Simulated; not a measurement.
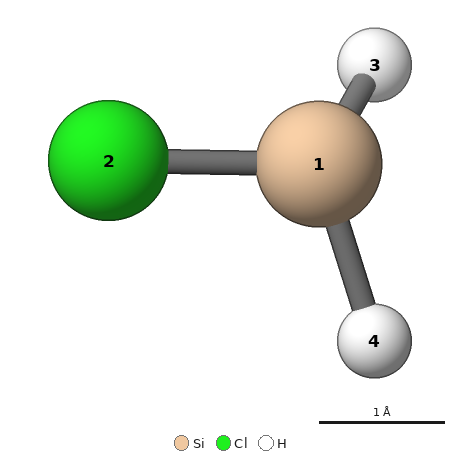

Source: calculation with the program.

Orthographic view with a scale bar. Charge 0, doublet. Geometry: moved along internal coordinates away from the minimum.

Give an XYZ file in the frame of the picture: x to the right, y up, z towards the viewer, origin at the mean of the atomic positions.

```xyz
4
ClH2Si
Si   0.20   0.15   0.31
Cl  -1.48   0.18   0.36
H    0.64   0.94  -0.87
H    0.64  -1.27   0.20
```

Cost: the run behind this (4 atoms in its input) needed 0.8 s of wall time on 2 threads (processor not recorded). The program was a development build.
